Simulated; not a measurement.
# InSb wire along [110], 24 atoms a period, H-terminated: bands along the axis

Wanted: the relaxed geometry and the bands of the InSb wire along [110], 24 atoms a period, H-terminated.

Calculated with an electronic-structure code; DFT PBE, plane waves, PAW; relaxation of a wire's period; PAW set soft_1, in the first sound run; inputs show where later runs differ.

### 1. The structure

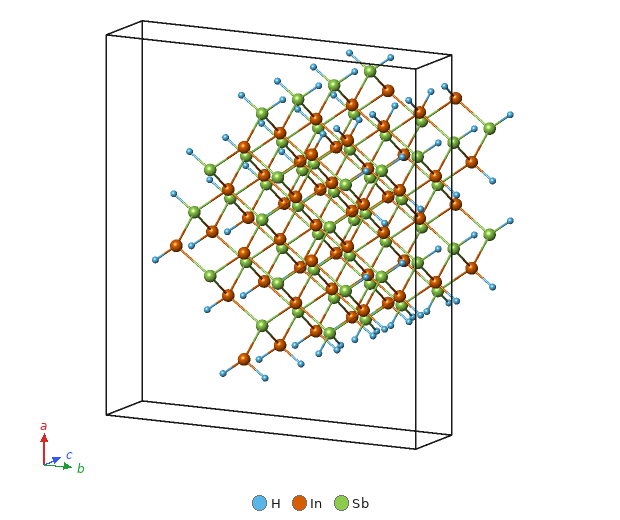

The starting structure, seen at a slant to the c axis (hydrogen blue, indium orange, antimony green). 1×1×4 cells are drawn. Some periodic images of atoms are drawn too.

The cell holds 40 atoms: 16 H, 12 In and 12 Sb. Cell: a = 23.756 Å, b = 21.427 Å, c = 4.688 Å, α = 90.0°, β = 90.0°, γ = 90.0°. Vacuum lies along a and b. The structure's axis is c.

### 2. Relaxation of atoms and period

Band widths follow the bond lengths, so the wire is relaxed first. The atoms and the third cell vector are free; the box across stays fixed as vacuum. A Fermi-Dirac smearing is set since the result may be a metal. The pressure printed is a third of the stress's trace over the whole box, vacuum included; only the stress along the axis is relaxed.

File input.yaml:

```yaml
crystal:
  lattice:
    - [23.756, 0.0, 0.0]
    - [0.0, 21.427, 0.0]
    - [0.0, 0.0, 4.6881179593]
  atoms:
    - { symbol: H, position: [0.143121738, 0.513130433, 0.0] }
    - { symbol: In, position: [0.186381692, 0.44530181, 0.0] }
    - { symbol: Sb, position: [0.395697234, 0.554699251, 0.0] }
    - { symbol: H, position: [0.422209126, 0.158678303, 0.0] }
    - { symbol: H, position: [0.438228088, 0.840179579, 0.0] }
    - { symbol: In, position: [0.465469081, 0.664096693, 0.0] }
    - { symbol: In, position: [0.465469081, 0.44530181, 0.0] }
    - { symbol: Sb, position: [0.674784622, 0.554699251, 0.0] }
    - { symbol: H, position: [0.717315476, 0.840179579, 0.0] }
    - { symbol: In, position: [0.744556469, 0.664096693, 0.0] }
    - { symbol: In, position: [0.744556469, 0.44530181, 0.0] }
    - { symbol: H, position: [0.213622685, 0.664096693, 0.19521479] }
    - { symbol: H, position: [0.787816424, 0.664096693, 0.310010099] }
    - { symbol: Sb, position: [0.256153539, 0.664096693, 0.5] }
    - { symbol: Sb, position: [0.256153539, 0.44530181, 0.5] }
    - { symbol: H, position: [0.282665432, 0.268075745, 0.5] }
    - { symbol: H, position: [0.282665432, 0.841322758, 0.5] }
    - { symbol: In, position: [0.325925386, 0.335904368, 0.5] }
    - { symbol: In, position: [0.325925386, 0.554699251, 0.5] }
    - { symbol: In, position: [0.325925386, 0.773494134, 0.5] }
    - { symbol: Sb, position: [0.535240928, 0.226506926, 0.5] }
    - { symbol: Sb, position: [0.535240928, 0.664096693, 0.5] }
    - { symbol: Sb, position: [0.535240928, 0.44530181, 0.5] }
    - { symbol: H, position: [0.56175282, 0.841322758, 0.5] }
    - { symbol: H, position: [0.577771782, 0.159821482, 0.5] }
    - { symbol: In, position: [0.605012775, 0.335904368, 0.5] }
    - { symbol: In, position: [0.605012775, 0.554699251, 0.5] }
    - { symbol: In, position: [0.605012775, 0.773494134, 0.5] }
    - { symbol: Sb, position: [0.814328316, 0.44530181, 0.5] }
    - { symbol: H, position: [0.85685917, 0.378616365, 0.5] }
    - { symbol: H, position: [0.85685917, 0.511987254, 0.5] }
    - { symbol: H, position: [0.787816424, 0.664096693, 0.689989901] }
    - { symbol: H, position: [0.213622685, 0.664096693, 0.80478521] }
    - { symbol: H, position: [0.143121738, 0.377473186, 0.0] }
    - { symbol: Sb, position: [0.395697234, 0.335904368, 0.0] }
    - { symbol: Sb, position: [0.395697234, 0.773494134, 0.0] }
    - { symbol: In, position: [0.465469081, 0.226506926, 0.0] }
    - { symbol: Sb, position: [0.674784622, 0.335904368, 0.0] }
    - { symbol: Sb, position: [0.674784622, 0.773494134, 0.0] }
    - { symbol: H, position: [0.717315476, 0.269218924, 0.0] }
kpoints:
  mp_grid: { grid: [1, 1, 18] }
scf:
  occupations: { method: fermi_dirac, width: 0.05 }
hamiltonian:
  xc: pbe
  pseudopotentials: { kind: paw, paw: { folder: soft_1 } }
relax:
  cell: { fix: [a, b, alpha, beta, gamma] }
  max_steps: 45
  f_tol: 0.03
```

On the command line:

```console
$ dft run input.yaml --threads 4 --pin off --max-ram 16384MiB --backend cpu --events-out ev --progress --plain --runs-dir out
```

Numbers of over 12 decimals in the logs are rounded to 6 here.

The log of the run:

```text
Engine: dft, x86_64-unknown-linux-gnu
Pseudopotentials: kind: paw
Pseudopotential: H, paw, valence charge 1, recommended cutoff 420 eV (normal), soft_1/H.paw
Pseudopotential: In, paw, valence charge 13, recommended cutoff 420 eV (normal), soft_1/In.paw
Pseudopotential: Sb, paw, valence charge 15, recommended cutoff 420 eV (normal), soft_1/Sb.paw
Functional definition: PBE
  parameter kappa = 0.804
  parameter beta = 0.066725
  exchange = pbe_x(kappa = kappa, mu = beta*pi^2/3)
  correlation = pbe_c(beta = beta)
Crystal: 40 atoms, lattice volume = 2386.345 Å³
Basis set: ecut = 420 eV, 46623 PW (Γ), exchange–correlation on 320×288×64 points (8 copies of the dense FFT grid, shifted against one another)
Bands: 216, of which v1, the nominal top of the filled ones, is band 176 counted from 1 (175 counted from 0)
Symmetry: 2 space group operations
Space group: Pm (ITA 6), of the structure as read, at distance tolerance 1.3e-4 Å
k-points: 10 of 18
Non-local potential: H, projectors of the file, l = 0: 2, l = 1: 1
Non-local potential: In, projectors of the file, l = 0: 2, l = 1: 2, l = 2: 2, l = 3: 1
Non-local potential: Sb, projectors of the file, l = 0: 2, l = 1: 2, l = 2: 2, l = 3: 1
PAW form: soft (Blöchl's): semilocal exchange-correlation on the pseudo side does not see the compensation charge
PAW one-centre angular grid: H, 110 points (default); XC on 64 Gauss nodes
PAW one-centre angular grid: In, 590 points (default); XC on 64 Gauss nodes
PAW one-centre angular grid: Sb, 590 points (default); XC on 64 Gauss nodes
Initial density: superposition of atomic densities (neutral atoms: chi_scale 0, normalization atom)
Initial wavefunctions: pseudopotential atomic-orbital guess
Functional: x = pbe(κ = 0.804, μ = 0.219515), c = pbe(β = 0.066725)
SCF iter   1: F=—  HF=-145243.077613 eV  |F-HF|=—  |Δ(HF+E_count)|=         —  Δρ=2.60e-2  dr2=2.17e1  ethr=3.10e-3  ⟨swp⟩=6.5  Hψ=9095  notcnv=0  defer=111
preconditioner: auto → Resta (q_TF=auto, 1.983 Å⁻¹)  ε∞=1.9  [insulator: Δε(μ)=0.761 eV  Ē_g=12.501 eV  σ=0.050 eV  W_gap=1.00  n_scr=336 (ndim 8)  ℏωp=11.6 eV  f_vac=0.528  D(μ)=0.00/eV (n_scr^D=0)  ε∞_Penn≈1.9  vacuum switching on, ρ_ref=1.1e-2 e/Å³]
SCF iter   2: F=—  HF=-145237.975957 eV  |F-HF|=—  |Δ(HF+E_count)|=    5.10e0  Δρ=1.01e-2  dr2=5.67e0  ethr=3.10e-3  ⟨swp⟩=3.0  Hψ=3515  notcnv=0  defer=322
preconditioner: auto → LDOS  [metal: Δε(μ)=0.098 eV  Ē_g=12.653 eV  σ=0.050 eV  W_gap=0.46  n_scr=336 (ndim 8)  ℏωp=11.6 eV  f_vac=0.540  D(μ)=3.07/eV (n_scr^D=8)  β→1.0]
SCF iter   3: F=—  HF=-145237.703423 eV  |F-HF|=—  |Δ(HF+E_count)|=   2.73e-1  Δρ=4.57e-3  dr2=3.82e0  ethr=1.61e-3  ⟨swp⟩=3.7  Hψ=4378  notcnv=0  defer=259
SCF iter   4: F=—  HF=-145237.216826 eV  |F-HF|=—  |Δ(HF+E_count)|=   4.87e-1  Δρ=1.96e-3  dr2=7.65e-1  ethr=1.09e-3  ⟨swp⟩=4.7  Hψ=4287  notcnv=0  defer=262
SCF iter   5: F=—  HF=-145237.101539 eV  |F-HF|=—  |Δ(HF+E_count)|=   1.15e-1  Δρ=6.99e-4  dr2=4.11e-2  ethr=2.17e-4  ⟨swp⟩=3.7  Hψ=2694  notcnv=0  defer=268
SCF iter   6: F=—  HF=-145237.096137 eV  |F-HF|=—  |Δ(HF+E_count)|=   5.40e-3  Δρ=3.01e-4  dr2=3.42e-3  ethr=1.17e-5  ⟨swp⟩=2.2  Hψ=3335  notcnv=0  defer=268
SCF iter   7: F=—  HF=-145237.096577 eV  |F-HF|=—  |Δ(HF+E_count)|=   4.40e-4  Δρ=1.16e-4  dr2=5.36e-4  ethr=9.72e-7  ⟨swp⟩=2.2  Hψ=3151  notcnv=0  defer=268
SCF iter   8: F=—  HF=-145237.096658 eV  |F-HF|=—  |Δ(HF+E_count)|=   8.06e-5  Δρ=3.73e-5  dr2=3.32e-5  ethr=1.52e-7  ⟨swp⟩=2.0  Hψ=2761  notcnv=0  defer=268
SCF iter   9: F=—  HF=-145237.097002 eV  |F-HF|=—  |Δ(HF+E_count)|=   3.45e-4  Δρ=1.28e-5  dr2=6.09e-6  ethr=9.44e-9  ⟨swp⟩=2.1  Hψ=3014  notcnv=0  defer=271
SCF iter  10: F=—  HF=-145237.097007 eV  |F-HF|=—  |Δ(HF+E_count)|=   4.25e-6  Δρ=5.22e-6  dr2=1.20e-6  ethr=1.73e-9  ⟨swp⟩=2.1  Hψ=3223  notcnv=0  defer=271
SCF iter  11: F=—  HF=-145237.097007 eV  |F-HF|=—  |Δ(HF+E_count)|=   8.29e-7  Δρ=2.03e-6  dr2=1.49e-7  ethr=3.41e-10  ⟨swp⟩=2.0  Hψ=2789  notcnv=0  defer=271
SCF iter  12: F=-145237.097008 eV  HF=-145237.097008 eV  |F-HF|=2.97e-8  |Δ(HF+E_count)|=   1.92e-7  Δρ=7.22e-7  dr2=2.55e-8  ethr=2.84e-11  ⟨swp⟩=4.1  Hψ=6885  notcnv=0
SCF 1 converged in 12 iterations: F = -145237.097008 eV  dr2 = 2.55e-8
  greatest PAW one-centre occupation: 0.995 electrons in one spin orbital (limit 2), on the Sb atom at site 13 (counted from 0), in its partial waves of l = 2
relax step   1: F+E_penalty+E_count = -145237.09700758 eV  Δ(F+E_penalty+E_count) = +0.000e0 eV  max|allowed force component| = 1.108e0 eV/Å  Δτ_max = 0.0000 Å  P = -0.197 GPa  Ω = 2386.345 Å³  fix = [a, b, alpha, beta, gamma]  reactions: a -0.267, b -0.554 GPa; gamma +0.018 GPa/rad  (12 SCF iters, dr2 threshold 1.00e-7 eV, accepted)
Crystal: 40 atoms, lattice volume = 2397.979 Å³
Basis set: ecut = 420 eV, 46867 PW (Γ), exchange–correlation on 320×288×64 points (8 copies of the dense FFT grid, shifted against one another)
Initial density: handed on by an earlier stage of this run
Initial wavefunctions: those handed on with the density
iter 1 solved again at ethr=1.31e-4 eV; its pass at ethr=3.10e-3 eV (dr2=4.62e-1 eV) is discarded
SCF iter   1: F=—  HF=-145238.002033 eV  |F-HF|=—  |Δ(HF+E_count)|=         —  Δρ=4.08e-3  dr2=4.62e-1  ethr=1.31e-4  ⟨swp⟩=6.4  Hψ=10224  notcnv=0
preconditioner: auto → Resta (q_TF=auto, 1.982 Å⁻¹)  ε∞=1.8  [insulator: Δε(μ)=0.261 eV  Ē_g=12.611 eV  σ=0.050 eV  W_gap=0.86  n_scr=336 (ndim 8)  ℏωp=11.5 eV  f_vac=0.563  D(μ)=0.34/eV (n_scr^D=0)  ε∞_Penn≈1.8  vacuum switching on, ρ_ref=1.2e-2 e/Å³]
SCF iter   2: F=—  HF=-145237.906113 eV  |F-HF|=—  |Δ(HF+E_count)|=   9.59e-2  Δρ=2.19e-3  dr2=1.33e-1  ethr=1.31e-4  ⟨swp⟩=7.0  Hψ=3978  notcnv=0  defer=59
SCF iter   3: F=—  HF=-145237.898431 eV  |F-HF|=—  |Δ(HF+E_count)|=   7.68e-3  Δρ=1.06e-3  dr2=8.40e-2  ethr=3.77e-5  ⟨swp⟩=3.1  Hψ=2889  notcnv=0  defer=290
SCF iter   4: F=—  HF=-145237.888124 eV  |F-HF|=—  |Δ(HF+E_count)|=   1.03e-2  Δρ=3.47e-4  dr2=8.51e-3  ethr=2.39e-5  ⟨swp⟩=2.4  Hψ=2318  notcnv=0  defer=290
SCF iter   5: F=—  HF=-145237.887504 eV  |F-HF|=—  |Δ(HF+E_count)|=   6.20e-4  Δρ=1.39e-4  dr2=1.47e-3  ethr=2.42e-6  ⟨swp⟩=2.0  Hψ=2365  notcnv=0  defer=290
SCF iter   6: F=—  HF=-145237.887677 eV  |F-HF|=—  |Δ(HF+E_count)|=   1.73e-4  Δρ=5.08e-5  dr2=8.88e-5  ethr=4.18e-7  ⟨swp⟩=2.0  Hψ=3157  notcnv=0  defer=284
SCF iter   7: F=—  HF=-145237.887702 eV  |F-HF|=—  |Δ(HF+E_count)|=   2.54e-5  Δρ=2.11e-5  dr2=3.32e-5  ethr=2.52e-8  ⟨swp⟩=2.0  Hψ=2470  notcnv=0  defer=284
SCF iter   8: F=—  HF=-145237.887705 eV  |F-HF|=—  |Δ(HF+E_count)|=   3.22e-6  Δρ=9.84e-6  dr2=4.02e-6  ethr=1.14e-9  ⟨swp⟩=3.8  Hψ=8392  notcnv=0
[...]
SCF iter   4: F=—  HF=-145238.189110 eV  |F-HF|=—  |Δ(HF+E_count)|=   4.24e-5  Δρ=1.22e-6  dr2=7.87e-8  ethr=6.95e-11  ⟨swp⟩=2.2  Hψ=2582  notcnv=0
SCF iter   5: F=—  HF=-145238.189120 eV  |F-HF|=—  |Δ(HF+E_count)|=   9.81e-6  Δρ=4.80e-7  dr2=3.50e-9  ethr=2.24e-11  ⟨swp⟩=2.1  Hψ=2579  notcnv=0
SCF iter   6: F=—  HF=-145238.189123 eV  |F-HF|=—  |Δ(HF+E_count)|=   2.95e-6  Δρ=1.54e-7  dr2=1.81e-9  ethr=1.00e-12  ⟨swp⟩=3.0  Hψ=4219  notcnv=0
SCF iter   7: F=—  HF=-145238.189123 eV  |F-HF|=—  |Δ(HF+E_count)|=   4.24e-7  Δρ=5.06e-8  dr2=4.80e-10  ethr=1.00e-12  ⟨swp⟩=2.0  Hψ=2542  notcnv=0
SCF iter   8: F=-145238.189123 eV  HF=-145238.189123 eV  |F-HF|=5.30e-9  |Δ(HF+E_count)|=   1.80e-9  Δρ=2.37e-8  dr2=3.00e-11  ethr=1.00e-12  ⟨swp⟩=4.0  Hψ=6753  notcnv=0
SCF 16 converged in 8 iterations: F = -145238.189123 eV  dr2 = 3.00e-11
relax step  16: F+E_penalty+E_count = -145238.18912330 eV  Δ(F+E_penalty+E_count) = -3.804e-3 eV  max|allowed force component| = 9.973e-3 eV/Å  Δτ_max = 0.0000 Å  P = -0.004 GPa  Ω = 2422.863 Å³  fix = [a, b, alpha, beta, gamma]  reactions: a -0.010, b -0.004 GPa; gamma +0.001 GPa/rad  stress off target by 1.89e-3 GPa on what of the cell is left free  SCF on the basis re-selected at this cell (its energy is not comparable with the rows above)  (8 SCF iters)
basis re-selected at this cell: Δ(F+E_penalty+E_count) = -3.804e-3 eV, ΔP = +0.001 GPa vs the last step (what re-selecting the basis moved, of the pressure what is left beyond the Pulay correction that the steps carried, after the strain that the cell walked since its last selection, with what the two solves' SCF thresholds leave and, on support functions, any second-order correction that the steps lacked; it is no m [...]
SCF converged after 8 iterations
Free energy (F): -145238.189123 eV
Harris-Foulkes:  -145238.189123 eV  (|F-HF|=5.30e-9)
Internal energy: -145238.188865 eV  (E = F + TS)
E sigma→0 (E₀):  -145238.188994 eV
Entropy (-TS):   -0.000258 eV (-0.006 meV/atom)
Fermi energy:    -0.263207 eV
--- Per-component energies (eV) ---
  E_band       = -5802.026907
  E_kinetic    = 4771.006301
  E_local      = -183433.910511  (includes V_loc(G=0)·N_el)
  E_nonlocal   = 8622.772914
  E_hartree    = 87111.782908
  E_xc         = -3017.782517
  E_vxc        = -2311.743337  (∫ρ·V_xc dr)
  E_paw        = -105073.845141  (= ΣΔE_a)
  E_vpaw       = -7673.707333  (= ΣTr[D̂ρ^β])
  E_aug_tail   = -0.010402  (compensation charges beyond the density's cutoff)
  E_ewald      = 45781.797583
  E_smearing   = -0.000258  (= −TS)
  E_closure    = -0.000000  (closes the sum)
  Σ components = -145238.189123   (vs F -145238.189123, Δ=0.00e0)
--- Forces (eV/Å), atoms counted from 1 ---
  atom   1  H     -0.00034864    -0.00997295     0.00000000
  atom   2  In    -0.00600685     0.00254676     0.00000000
  atom   3  Sb    -0.00090246    -0.00233225     0.00000000
  atom   4  H      0.00134672     0.00097651     0.00000000
  atom   5  H     -0.00134139    -0.00074130     0.00000000
  atom   6  In     0.00018926     0.00219733     0.00000000
  atom   7  In    -0.00000817    -0.00125263     0.00000000
  atom   8  Sb     0.00074426     0.00095507     0.00000000
  atom   9  H      0.00031548    -0.00016430     0.00000000
  atom  10  In     0.00000999     0.00231195     0.00000000
  atom  11  In    -0.00221316     0.00188165     0.00000000
  atom  12  H     -0.00274227     0.00047047     0.00350894
  atom  13  H      0.00088353    -0.00122053    -0.00010120
  atom  14  Sb     0.00721589    -0.00167957     0.00000000
  atom  15  Sb     0.00048393    -0.00168454     0.00000000
  atom  16  H     -0.00133905    -0.00002118     0.00000000
  atom  17  H     -0.00068842    -0.00025927     0.00000000
  atom  18  In     0.00029237    -0.00324148     0.00000000
  atom  19  In    -0.00031182     0.00185409     0.00000000
  atom  20  In     0.00053796     0.00164953     0.00000000
  atom  21  Sb     0.00363269    -0.00203804     0.00000000
  atom  22  Sb     0.00037881     0.00088470     0.00000000
  atom  23  Sb     0.00034688     0.00136344     0.00000000
  atom  24  H      0.00005213    -0.00093298     0.00000000
  atom  25  H     -0.00034502    -0.00008344     0.00000000
  atom  26  In    -0.00015953     0.00149072     0.00000000
  atom  27  In    -0.00027720    -0.00042241     0.00000000
  atom  28  In     0.00386400     0.00224137     0.00000000
  atom  29  Sb    -0.00672413     0.00056087     0.00000000
  atom  30  H      0.00416329     0.00158707     0.00000000
  atom  31  H      0.00158787    -0.00246126     0.00000000
  atom  32  H      0.00088353    -0.00122053     0.00010120
  atom  33  H     -0.00274227     0.00047047    -0.00350894
  atom  34  H      0.00624176     0.00896885     0.00000000
  atom  35  Sb    -0.00064894     0.00492996     0.00000000
  atom  36  Sb    -0.00107688    -0.00167057     0.00000000
  atom  37  In    -0.00301553    -0.00073265     0.00000000
  atom  38  Sb     0.00175002    -0.00173987     0.00000000
  atom  39  Sb    -0.00258565    -0.00297561     0.00000000
  atom  40  H     -0.00144308    -0.00049431     0.00000000
  max |Σ_I F_I| component: 8.60e-7 eV/Å
--- Stress (GPa, compression-positive) ---
       -0.010099      -0.000647       0.000000
       -0.000647      -0.003783       0.000000
        0.000000       0.000000       0.001894
  P = ⅓ Tr σ = -0.0040 GPa (-0.040 kbar)
--- Relaxed structure (15 steps of the walk, 14 accepted, 1 SCFs on fresh bases) ---
  F+E_penalty+E_count = -145238.18912330 eV   max|allowed force component| = 9.973e-3 eV/Å   (the final SCF, on the basis selected at the relaxed cell)
  cell:  # Å, volume = 2422.8627 Å³
    - [23.756, 0, 0.0]
    - [0, 21.427, 0.0]
    - [0.0, 0.0, 4.759859]
  atoms:
    - { symbol: H, position: [0.176337, 0.539528, 0] }
    - { symbol: In, position: [0.186262, 0.458520, 0] }
    - { symbol: Sb, position: [0.396764, 0.549296, 0] }
    - { symbol: H, position: [0.428007, 0.149652, 0] }
    - { symbol: H, position: [0.434473, 0.827328, 0] }
    - { symbol: In, position: [0.467905, 0.656833, 0] }
    - { symbol: In, position: [0.465225, 0.439261, 0] }
    - { symbol: Sb, position: [0.674335, 0.565994, 0] }
    - { symbol: H, position: [0.705633, 0.833722, 0] }
    - { symbol: In, position: [0.756450, 0.669768, 0] }
    - { symbol: In, position: [0.736304, 0.454654, 0] }
    - { symbol: H, position: [0.222205, 0.658889, 0.233978] }
    - { symbol: H, position: [0.787912, 0.666146, 0.328423] }
    - { symbol: Sb, position: [0.270619, 0.656863, 0.5] }
    - { symbol: Sb, position: [0.253242, 0.434872, 0.5] }
    - { symbol: H, position: [0.289404, 0.256588, 0.5] }
    - { symbol: H, position: [0.279527, 0.841363, 0.5] }
    - { symbol: In, position: [0.324552, 0.328239, 0.5] }
    - { symbol: In, position: [0.328752, 0.535037, 0.5] }
    - { symbol: In, position: [0.325117, 0.777922, 0.5] }
    - { symbol: Sb, position: [0.530146, 0.230579, 0.5] }
    - { symbol: Sb, position: [0.535603, 0.664853, 0.5] }
    - { symbol: Sb, position: [0.534869, 0.446703, 0.5] }
    - { symbol: H, position: [0.558784, 0.843694, 0.5] }
    - { symbol: H, position: [0.576851, 0.169352, 0.5] }
    - { symbol: In, position: [0.600886, 0.336686, 0.5] }
    - { symbol: In, position: [0.605351, 0.555708, 0.5] }
    - { symbol: In, position: [0.602189, 0.777942, 0.5] }
    - { symbol: Sb, position: [0.805483, 0.446706, 0.5] }
    - { symbol: H, position: [0.848833, 0.382957, 0.5] }
    - { symbol: H, position: [0.857208, 0.502084, 0.5] }
    - { symbol: H, position: [0.787912, 0.666146, 0.671577] }
    - { symbol: H, position: [0.222205, 0.658889, 0.766022] }
    - { symbol: H, position: [0.132100, 0.403797, 0] }
    - { symbol: Sb, position: [0.394613, 0.332325, 0] }
    - { symbol: Sb, position: [0.391976, 0.762676, 0] }
    - { symbol: In, position: [0.460964, 0.222293, 0] }
    - { symbol: Sb, position: [0.670065, 0.343452, 0] }
    - { symbol: Sb, position: [0.669265, 0.764306, 0] }
    - { symbol: H, position: [0.716954, 0.282373, 0] }
```

Run time: 40 min. Hardware: 4 threads of Intel Xeon Platinum 8375C at 2.90GHz (Ice Lake), shared host; peak memory 9.7 GiB.

(Continued in part 2 of 3.)

[Logs are printed without paths, hosts, clocks, repeated set-up lines and the standing remarks that a program may print on its own settings, such as how far it seeks lower states.]

[Hosts, paths, dates, database ids (printed as entryN), source tags and the programs' standing remarks are cut or masked in the printed files.]
